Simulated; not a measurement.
## NiS2 monolayer (2H): phonon inputs changed

Which inputs matter for the phonons of NiS2 monolayer (2H), and which break the run?

Method: DFT PBE, scalar-relativistic, plane waves, PAW.

## Step 1: Set-up

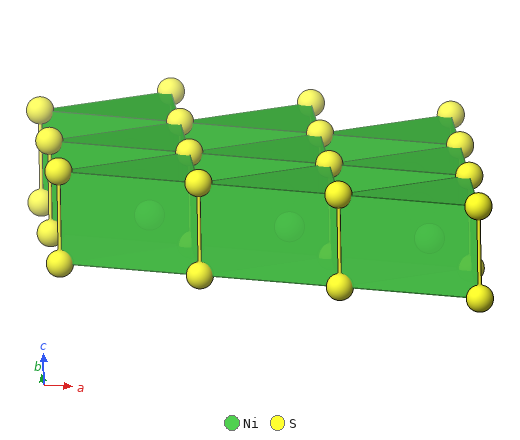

The cell as given, slightly off an axis (nickel green, sulfur yellow). 3×3×1 cells are drawn. Some periodic images of atoms are drawn too.

The cell holds 3 atoms: 1 Ni and 2 S. Its edges and angles: a = 3.534 Å, b = 3.534 Å, c = 30.000 Å, α = 90.0°, β = 90.0°, γ = 120.0°. Vacuum lies along c.

## Step 2: Linear response at the zone centre

The cell comes from relaxations at this level that are not shown. The zone centre comes first: it holds the modes that light can see, as far as symmetry allows. No field response is asked, since the mesh shows no gap.

File input.yaml:

```yaml
crystal:
  lattice:
    - [3.5342272788, 0.0, 0.0]
    - [-1.7671136394, 3.0607306062, 0.0]
    - [0.0, 0.0, 30.0]
  atoms:
    - { symbol: Ni, position: [0.3333333333, 0.6666666667, 0.3333333333] }
    - { symbol: S, position: [0.6666666667, 0.3333333333, 0.3687095023] }
    - { symbol: S, position: [0.6666666667, 0.3333333333, 0.2979571644] }
  periodic: [true, true, false]
kpoints:
  mp_grid: { grid: [18, 18, 1] }
hamiltonian:
  xc: pbe
scf:
  occupations: { method: methfessel_paxton, width: 0.2 }
output:
  eigenvalues: true
phonons:
  method: dfpt
```

The run is started by

```console
$ dft run input.yaml --threads 4 --pin off --max-ram 14336MiB --backend cpu --events-out ev --progress --plain --runs-dir out
```

Numbers of over 12 decimals in the logs are rounded to 6 here.

Output:

```text
Engine: dft, aarch64-unknown-linux-gnu
Pseudopotentials: kind: paw
Pseudopotential: Ni, paw, valence charge 18, recommended cutoff 420 eV (normal), Ni.paw
Pseudopotential: S, paw, valence charge 6, recommended cutoff 420 eV (normal), S.paw
Functional definition: PBE
  parameter kappa = 0.804
  parameter beta = 0.066725
  exchange = pbe_x(kappa = kappa, mu = beta*pi^2/3)
  correlation = pbe_c(beta = beta)
Crystal: 3 atoms, lattice volume = 324.520 Å³
Basis set: ecut = 420 eV, 6299 PW (Γ), exchange–correlation on 48×48×432 points (8 copies of the dense FFT grid, shifted against one another)
Bands: 19, of which v1, the nominal top of the filled ones, is band 15 counted from 1 (14 counted from 0)
Symmetry: 12 space group operations
k-points: 91 of 324 (irreducible under 2 space group operations, time reversal used)
Non-local potential: Ni, projectors of the file, l = 0: 3, l = 1: 2, l = 2: 3, l = 3: 1
Non-local potential: S, projectors of the file, l = 0: 2, l = 1: 2, l = 2: 2
PAW form: soft (Blöchl's): semilocal exchange-correlation on the pseudo side does not see the compensation charge
PAW one-centre angular grid: Ni, 590 points (default); XC on 64 Gauss nodes
PAW one-centre angular grid: S, 110 points (default); XC on 64 Gauss nodes
Initial density: superposition of atomic densities (neutral atoms: chi_scale 0, normalization atom), corrected by the library's trained network
Initial wavefunctions: pseudopotential atomic-orbital guess
Functional: x = pbe(κ = 0.804, μ = 0.219515), c = pbe(β = 0.066725)
SCF iter   1: F=—  HF=-7644.055174 eV  |F-HF|=—  |Δ(HF+E_count)|=         —  Δρ=1.13e-2  dr2=3.85e-1  ethr=1.77e-3  ⟨swp⟩=10.8  Hψ=13255  notcnv=0
preconditioner: auto → LDOS  [metal: Δε(μ)=0.029 eV  Ē_g=8.354 eV  σ=0.200 eV  W_gap=0.12  n_scr=16 (ndim 8)  ℏωp=9.7 eV  f_vac=0.808  D(μ)=1.04/eV (n_scr^D=6)  β→1.0]
SCF iter   2: F=—  HF=-7644.005563 eV  |F-HF|=—  |Δ(HF+E_count)|=   4.96e-2  S|Δr|=    0.00e0  Δρ=7.13e-3  dr2=1.01e-1  ethr=1.28e-3  ⟨swp⟩=2.4  Hψ=3405  notcnv=0
SCF iter   3: F=—  HF=-7644.023987 eV  |F-HF|=—  |Δ(HF+E_count)|=   1.84e-2  S|Δr|=    0.00e0  Δρ=3.73e-3  dr2=3.09e-2  ethr=3.37e-4  ⟨swp⟩=3.2  Hψ=3607  notcnv=0
SCF iter   4: F=—  HF=-7644.021024 eV  |F-HF|=—  |Δ(HF+E_count)|=   2.96e-3  S|Δr|=    0.00e0  Δρ=1.06e-3  dr2=2.50e-3  ethr=1.03e-4  ⟨swp⟩=2.0  Hψ=2858  notcnv=0
SCF iter   5: F=—  HF=-7644.021336 eV  |F-HF|=—  |Δ(HF+E_count)|=   3.12e-4  S|Δr|=    0.00e0  Δρ=7.14e-5  dr2=1.10e-5  ethr=8.32e-6  ⟨swp⟩=2.4  Hψ=3000  notcnv=0
SCF iter   6: F=—  HF=-7644.021355 eV  |F-HF|=—  |Δ(HF+E_count)|=   1.89e-5  S|Δr|=    0.00e0  Δρ=1.01e-4  dr2=2.26e-5  ethr=3.67e-8  ⟨swp⟩=3.4  Hψ=4306  notcnv=0
SCF iter   7: F=—  HF=-7644.021357 eV  |F-HF|=—  |Δ(HF+E_count)|=   1.67e-6  S|Δr|=    0.00e0  Δρ=1.41e-5  dr2=8.66e-7  ethr=3.67e-8  ⟨swp⟩=2.4  Hψ=2470  notcnv=0
SCF iter   8: F=—  HF=-7644.021421 eV  |F-HF|=—  |Δ(HF+E_count)|=   6.47e-5  S|Δr|=    0.00e0  Δρ=2.01e-6  dr2=1.51e-8  ethr=2.89e-9  ⟨swp⟩=2.7  Hψ=3530  notcnv=0
SCF iter   9: F=—  HF=-7644.021422 eV  |F-HF|=—  |Δ(HF+E_count)|=   1.48e-7  S|Δr|=    0.00e0  Δρ=6.15e-7  dr2=1.67e-9  ethr=5.04e-11  ⟨swp⟩=3.2  Hψ=3712  notcnv=0
SCF iter  10: F=—  HF=-7644.021422 eV  |F-HF|=—  |Δ(HF+E_count)|=   2.34e-9  S|Δr|=    0.00e0  Δρ=3.37e-7  dr2=1.55e-10  ethr=5.58e-12  ⟨swp⟩=2.4  Hψ=2979  notcnv=0
SCF iter  11: F=—  HF=-7644.021422 eV  |F-HF|=—  |Δ(HF+E_count)|=   5.55e-9  S|Δr|=    0.00e0  Δρ=1.03e-7  dr2=1.86e-11  ethr=1.00e-12  ⟨swp⟩=2.5  Hψ=2828  notcnv=0
SCF iter  12: F=-7644.021422 eV  HF=-7644.021422 eV  |F-HF|=0.00e0  |Δ(HF+E_count)|=  2.46e-11  S|Δr|=    0.00e0  Δρ=1.39e-8  dr2=4.65e-13  ethr=1.00e-12  ⟨swp⟩=12.0  Hψ=12554  notcnv=0
SCF 1 converged in 12 iterations: F = -7644.021422 eV  dr2 = 4.65e-13
  greatest PAW one-centre occupation: 1.001 electrons in one spin orbital (limit 2), on the Ni atom at site 0 (counted from 0), in its partial waves of l = 1
DFPT response loops at Γ: preconditioner auto → none (partly filled bands, converged f_vac=0.807); β = 0.50; Broyden in place of MSR1
SCF converged after 12 iterations
Stability not checked: this state was not tested for a lower state beside it, because cold or Methfessel-Paxton smearing, or corrected tetrahedra, fill the levels in a way that the test cannot read (fill_not_monotonic; see scf.lower_state_search)
Free energy (F): -7644.021422 eV
Harris-Foulkes:  -7644.021422 eV  (|F-HF|=0.00e0)
Internal energy: -7644.030800 eV  (E = F + TS)
E sigma→0 (E₀):  -7644.023766 eV
Entropy (-TS):   0.009379 eV (3.126 meV/atom)
Fermi energy:    -3.742285 eV
--- Per-component energies (eV) ---
  E_band       = -829.211230
  E_kinetic    = 496.334979
  E_local      = -54324.442464  (includes V_loc(G=0)·N_el)
  E_nonlocal   = 697.894392
  E_hartree    = 26562.851540
  E_xc         = -277.674332
  E_vxc        = -282.470571  (∫ρ·V_xc dr)
  E_paw        = -2834.181989  (= ΣΔE_a)
  E_vpaw       = -542.231076  (= ΣTr[D̂ρ^β])
  E_aug_tail   = 0.000499  (compensation charges beyond the density's cutoff)
  E_ewald      = 22035.186575
  E_smearing   = 0.009379  (= −TS)
  E_closure    = -0.000000  (closes the sum)
  Σ components = -7644.021422   (vs F -7644.021422, Δ=0.00e0)
--- Band table (eV; the first three rows and the last of 91) ---
  k-point 0: bands = [... 11 lower, -5.5400, -3.7664, -3.7664, -3.6286, -3.6286, -3.5642, -1.6819, -0.3774]
  k-point 1: bands = [... 11 lower, -5.5573, -3.9154, -3.8299, -3.7826, -3.6100, -3.4815, -1.4689, -0.3331]
  k-point 2: bands = [... 11 lower, -5.6120, -4.2355, -4.0875, -4.0032, -3.5587, -3.3480, -0.9855, -0.2017]
  k-point 90: bands = [... 11 lower, -6.2883, -5.9864, -5.7404, -5.0732, -3.6070, -1.9376, 1.1740, 2.1494]
--- Phonons (Γ-DFPT): 4 representative perturbations + reference, on 91 of 324 k-points (Σ response iterations 25) ---
  k mesh reduced under 2 symmetry operations, with k and −k counted as one. Each operation leaves every solved perturbation unchanged. A smaller set is not used because it would not reduce the number of displacements times k-points to solve
  ASR residual: 4.587e-5 → 0.000e0 eV/Å²; symmetrization residual: 4.592e-6 eV/Å²
  ASR residual per site (eV/Å²): 4.59e-5 2.78e-5 2.78e-5
  Γ frequencies (cm⁻¹): 0.00 0.00 0.00 115.53 159.34 159.34 165.81 165.81 433.87
  non-analytic LO–TO correction: not included (Born effective charges unavailable; polar crystals: no LO–TO splitting at Γ)
```

Run time: 83 s. Hardware: 4 threads of Arm Neoverse V2, shared host; peak memory 2.1 GiB; 5.4 min of CPU time.

The column dr2 measures how far the density is from self-consistency, as an energy; F and HF (Harris–Foulkes) agree once it is small.

This run has no spin polarisation, although Ni can carry a moment.

Numbers from this step:

| Item | Value |
| --- | --- |
| gap on the k-mesh | 0 eV |
| sum-rule residual before enforcement | 4.59e-5 eV/Å² |
| point group | -6m2 |
| area per atom | 3.606 Å² |
| highest optical mode at the zone centre (no LO-TO term) | 433.9 cm⁻¹ |
| lowest optical zone-centre mode | 115.5 cm⁻¹ |

Patterns of degenerate modes are one choice out of their space. The modes at Γ (shares of kinetic energy by element, %):

```tsv
mode	frequency (cm⁻¹)	symmetry	Ni %	S %
1	0.0	acoustic	48	52
2	0.0	acoustic	48	52
3	0.0	acoustic	48	52
4	115.5	A2''	52	48
5	159.3	E'	52	48
6	159.3	E'	52	48
7	165.8	E''	0	100
8	165.8	E''	0	100
9	433.9	A1'	0	100
```

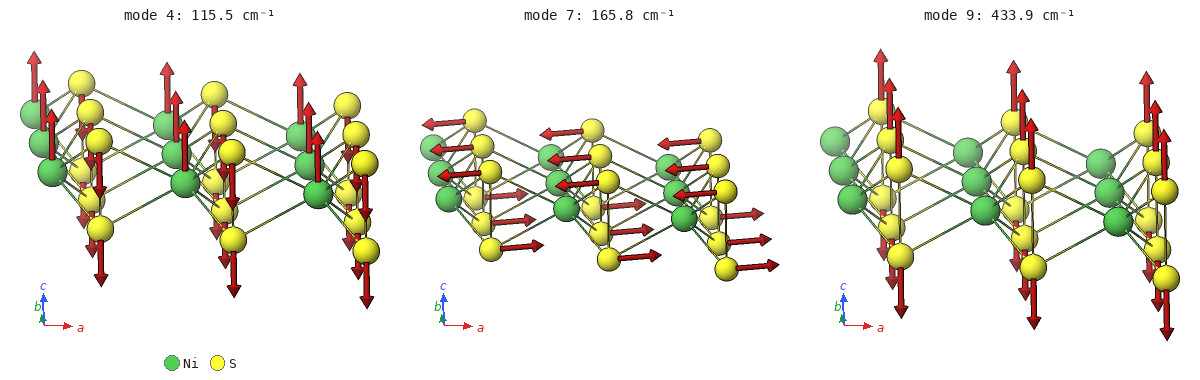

Displacement patterns of modes 4, 7 and 9 at Γ; arrows are exaggerated. 3×3×1 cells are drawn.

Before it was imposed, the acoustic sum rule was missed by 4.6e-5 eV/Å². Small misses are needed for a sound result but don't prove that mesh and cutoff are converged. The lowest optical mode is real, 116 cm⁻¹.

## Step 3: The dispersion

Stability and thermal properties need the whole zone. Linear response on a 6×6×1 q mesh gives force constants as far as a supercell of that size would.

Edit input.yaml of step 2 so:

```diff
@@ -20 +20,10 @@
   method: dfpt
+  qmesh: [6, 6, 1]
+  temperatures: { t_max: 1000, t_step: 50 }
+  qpath:
+    path:
+      - [0.0, 0.0, 0.0]
+      - [0.5, 0.0, 0.0]
+      - [0.33333333, 0.33333333, 0.0]
+      - [0.0, 0.0, 0.0]
+    npoints: 10
```

Output:

```text
[...]
Crystal: 3 atoms, lattice volume = 324.520 Å³
Basis set: ecut = 420 eV, 6299 PW (Γ), exchange–correlation on 48×48×432 points (8 copies of the dense FFT grid, shifted against one another)
Bands: 19, of which v1, the nominal top of the filled ones, is band 15 counted from 1 (14 counted from 0)
Symmetry: 12 space group operations
k-points: 37 of 324 (time reversal used)
[...]
SCF iter   1: F=—  HF=-7644.055129 eV  |F-HF|=—  |Δ(HF+E_count)|=         —  Δρ=1.13e-2  dr2=3.85e-1  ethr=1.77e-3  ⟨swp⟩=10.7  Hψ=5304  notcnv=0
[...]
SCF iter  12: F=-7644.021422 eV  HF=-7644.021422 eV  |F-HF|=7.00e-11  |Δ(HF+E_count)|=  1.27e-11  S|Δr|=    0.00e0  Δρ=9.56e-9  dr2=2.23e-13  ethr=1.00e-12  ⟨swp⟩=12.3  Hψ=5127  notcnv=0
SCF 1 converged in 12 iterations: F = -7644.021422 eV  dr2 = 2.23e-13
[...]
phonons: the bands overlap, so this run is a metal and interpolates without the dipole-dipole term. If the crystal is really an insulator or semiconductor, its LO-TO splitting is missing
NSCF: frozen V_eff on 37 k-points
WARN: eigensolver did not converge (k=0): 1 band(s) unlocked after 2 eigensolves, warm-restarted (20 sweeps on the last) at ethr=1.55e-12 eV (storage-precision floor; scheduled 1.00e-12 eV) (lowest unlocked band 18, counted from 0; max residual 2.54e-5 eV among the unlocked bands, 2.54e-5 eV over every band; other slots of this pass that fall short are told together in one closing line; warning suppressed until the next SCF loop or pass starts)
WARN: eigensolver did not converge in 10 slots of this pass, the one above among them; of largest residual over every band (k=30): 1 band(s) unlocked (lowest unlocked band 18, counted from 0; max residual 3.27e-4 eV among the unlocked bands, 3.27e-4 eV over every band); of lowest unlocked band (k=0): band 18
[...]
DFPT response loops at q = (0, 0, 0) (fractional): preconditioner auto → none (partly filled bands, converged f_vac=0.807); β = 0.50; Broyden in place of MSR1
[...]
SCF converged after 12 iterations
[...]
Free energy (F): -7644.021422 eV
[...]
Internal energy: -7644.030800 eV  (E = F + TS)
E sigma→0 (E₀):  -7644.023766 eV
Entropy (-TS):   0.009379 eV (3.126 meV/atom)
Fermi energy:    -3.742285 eV
[...]
--- Band table (eV; the first three rows and the last of 37) ---
  k-point 0: bands = [... 11 lower, -5.5400, -3.7664, -3.7664, -3.6286, -3.6286, -3.5642, -1.6819, -0.3774]
  k-point 1: bands = [... 11 lower, -5.5573, -3.9154, -3.8299, -3.7826, -3.6100, -3.4815, -1.4689, -0.3331]
  k-point 2: bands = [... 11 lower, -5.6120, -4.2355, -4.0875, -4.0032, -3.5587, -3.3480, -0.9855, -0.2017]
  k-point 36: bands = [... 11 lower, -6.2733, -6.2502, -6.0293, -5.1011, -3.7285, -1.7431, 1.5855, 2.1061]
--- Phonons (Γ-DFPT): 4 representative perturbations + reference (Σ response iterations 21) ---
  ASR residual: 4.201e-5 → 0.000e0 eV/Å²; symmetrization residual: 7.519e-6 eV/Å²
  ASR residual per site (eV/Å²): 4.20e-5 2.91e-5 2.91e-5
  Γ frequencies (cm⁻¹): 0.00 0.00 0.00 115.53 159.34 159.34 165.81 165.81 433.87
--- Phonons (arbitrary-q DFPT): 7 irreducible q on the 6×6×1 mesh ---
  q = [0.0000, 0.0000, 0.0000] (star 1, of the zone-centre solve; hermiticity 1.31e-6, symmetrization 2.33e-12): 0.00 0.00 0.00 115.53 159.34 159.34 165.81 165.81 433.87
  q = [0.0000, 0.1667, 0.0000] (star 6, 6 solved perturbations on 171 of 324 k-point pairs; hermiticity 1.24e-6, symmetrization 1.57e-8): 23.06 49.81 83.95 133.27 158.66 196.18 201.39 224.71 433.30
[...]
q = [0.1667, 0.1667, 0.0000] (star 6, 4 solved perturbations in 990 linear systems a pass and spin channel, the states on 324 of 324 k-point pairs; hermiticity 6.21e-7, symmetrization 3.98e-10): 57.25 84.77 97.05 150.82 171.88 207.22 233.57 253.32 424.55
[...]
sum rule: each row above includes the acoustic sum rule's correction from the zone centre's row sums; it moved no ω² by more than (0.50 cm⁻¹)²
  mesh force constants: q→R imaginary residual 1.56e-18; ASR residual 4.201e-5 → 0.000e0 eV/Å²; symmetrization residual 8.882e-15 eV/Å²
  interpolated dispersion: 31 rows × 9 modes
  density of states and harmonic sums: on the 24×24×1 q-mesh, interpolated from the force constants of a 6×6×1 supercell (no non-analytic term)
  largest difference from the sums on the solved wave vectors: F 2.81e-2 eV, S 3.48e-5 and C_V 6.73e-6 eV/K
  zero-point energy: 0.104745 eV/cell   skipped modes (ω ≤ 0): 3   left out of the sums: 5.79e-4 of the cell's modes: C_V's classical limit lies that fraction below 3 k_B per atom; for a crystal, a wire or a layer, F and S can be off by more, and a phonons.interpolated_qmesh denser along its periods is the remedy for the sampling
```

Wall time 18 min (4 threads); peak memory 4.2 GiB.

This step gave:

| Quantity | Value |
| --- | --- |
| sum-rule residual before enforcement | 4.20e-5 eV/Å² |
| lowest frequency on the path | 0 cm⁻¹ |
| highest frequency on the path or at a solved wavevector | 434.1 cm⁻¹ |
| mean frequency | 187.8 cm⁻¹ |
| lowest mode on the q mesh (acoustic modes at Γ apart) | 23.06 cm⁻¹ |
| zero-point energy per atom | 34.91 meV |
| heat capacity at 300 K | 22.95 J/(mol atoms K) |
| vibrational entropy at 300 K | 32.98 J/(mol atoms K) |
| edges of the widest gap between branches, on path and mesh | 269.6, 405.6 cm⁻¹ |

Frequencies (cm⁻¹) solved at each irreducible wavevector; negative means imaginary. Frequencies by wavevector, by row:

```tsv
q in reciprocal lattice units	star	mode 1	mode 2	mode 3	mode 4	mode 5	mode 6	mode 7	mode 8	mode 9
0 0 0	1	0	0	0	115.5	159.3	159.3	165.8	165.8	433.9
0 0.1667 0	6	23.1	49.8	84	133.3	158.7	196.2	201.4	224.7	433.3
0 0.3333 0	6	74.2	74.5	114.9	159.4	176.6	210.7	230.7	267.4	428.6
0 -0.5 0	3	75.6	110.1	120.3	163.5	165.3	228	238.9	268.5	426.2
0.1667 0.1667 0	6	57.2	84.8	97	150.8	171.9	207.2	233.6	253.3	424.6
0.1667 0.3333 0	12	83	100.6	107.3	162.2	171.5	219.5	235.3	268.6	416.9
0.3333 0.3333 0	2	66.3	112.4	117.8	154.4	185	207.4	230.6	266.4	405.6
```

Symmetry leaves 7 wavevectors to solve. The lowest mode among them, the acoustic zeros apart, lies at q = (0, 0.167, 0) and is real, 23.1 cm⁻¹.

## Step 4: Test: three SCF iterations

The change under test: three SCF iterations. The ground state may not be reached. Against the base run the input also has no q mesh.

input.yaml, the sections that differ from step 3:

```yaml
scf:
  occupations: { method: methfessel_paxton, width: 0.2 }
  max_iter: 3
phonons:
  method: dfpt
# crystal, kpoints, hamiltonian, output: as in step 3
```

Output:

```text
Engine: dft, aarch64-unknown-linux-gnu
Pseudopotentials: kind: paw
Pseudopotential: Ni, paw, valence charge 18, recommended cutoff 420 eV (normal), Ni.paw
Pseudopotential: S, paw, valence charge 6, recommended cutoff 420 eV (normal), S.paw
Functional definition: PBE
  parameter kappa = 0.804
  parameter beta = 0.066725
  exchange = pbe_x(kappa = kappa, mu = beta*pi^2/3)
  correlation = pbe_c(beta = beta)
Crystal: 3 atoms, lattice volume = 324.520 Å³
Basis set: ecut = 420 eV, 6299 PW (Γ), exchange–correlation on 48×48×432 points (8 copies of the dense FFT grid, shifted against one another)
Bands: 19, of which v1, the nominal top of the filled ones, is band 15 counted from 1 (14 counted from 0)
Symmetry: 12 space group operations
k-points: 91 of 324 (irreducible under 2 space group operations, time reversal used)
Non-local potential: Ni, projectors of the file, l = 0: 3, l = 1: 2, l = 2: 3, l = 3: 1
Non-local potential: S, projectors of the file, l = 0: 2, l = 1: 2, l = 2: 2
PAW form: soft (Blöchl's): semilocal exchange-correlation on the pseudo side does not see the compensation charge
PAW one-centre angular grid: Ni, 590 points (default); XC on 64 Gauss nodes
PAW one-centre angular grid: S, 110 points (default); XC on 64 Gauss nodes
Initial density: superposition of atomic densities (neutral atoms: chi_scale 0, normalization atom), corrected by the library's trained network
Initial wavefunctions: pseudopotential atomic-orbital guess
Functional: x = pbe(κ = 0.804, μ = 0.219515), c = pbe(β = 0.066725)
SCF iter   1: F=—  HF=-7644.055652 eV  |F-HF|=—  |Δ(HF+E_count)|=         —  Δρ=1.09e-2  dr2=3.64e-1  ethr=1.77e-3  ⟨swp⟩=10.0  Hψ=27986  notcnv=0
preconditioner: auto → LDOS  [metal: Δε(μ)=0.029 eV  Ē_g=8.354 eV  σ=0.200 eV  W_gap=0.12  n_scr=16 (ndim 8)  ℏωp=9.7 eV  f_vac=0.808  D(μ)=1.04/eV (n_scr^D=6)  β→1.0]
SCF iter   2: F=—  HF=-7644.003696 eV  |F-HF|=—  |Δ(HF+E_count)|=   5.20e-2  S|Δr|=    0.00e0  Δρ=6.14e-3  dr2=7.50e-2  ethr=1.21e-3  ⟨swp⟩=8.7  Hψ=15494  notcnv=0
SCF iter   3: F=—  HF=-7644.024866 eV  |F-HF|=—  |Δ(HF+E_count)|=   2.12e-2  S|Δr|=    0.00e0  Δρ=3.87e-3  dr2=3.24e-2  ethr=2.50e-4  ⟨swp⟩=8.7  Hψ=15837  notcnv=0
Error: did not converge after 3 iterations: dr2 = 3.24e-2 (threshold 1.00e-11), under the density mixer `msr1`, which `scf.mixing.algorithm: auto` chose by the deck's other keys (type `scf.mixing.algorithm: msr1` to keep it); raise `scf.max_iter`, which need not help a stalled SCF, or adjust the mixing (`scf.mixing`) or, under a smearing, its width (`scf.occupations.width`, in either direction: another width is another result); this SCF holds its density and magnetisation to the symmetry operations that it keeps, and cannot end on a state that breaks one of them: if the state sought breaks one, re-run with `crystal.symmetry.detect: [rest of the remark cut]
```

Run time: 12 s. Hardware: 4 threads; peak memory 0.81 GiB.

The run stopped without converging, so none of its numbers is a property of the system.

The fault put into the input: too few SCF iterations.

[end of part 1 of 2]

[Logs are printed without paths, hosts, clocks, repeated set-up lines and the standing remarks that a program may print on its own settings, such as how far it seeks lower states.]

[Hosts, paths, dates, database ids (printed as entryN), source tags and the programs' standing remarks are cut or masked in the printed files.]
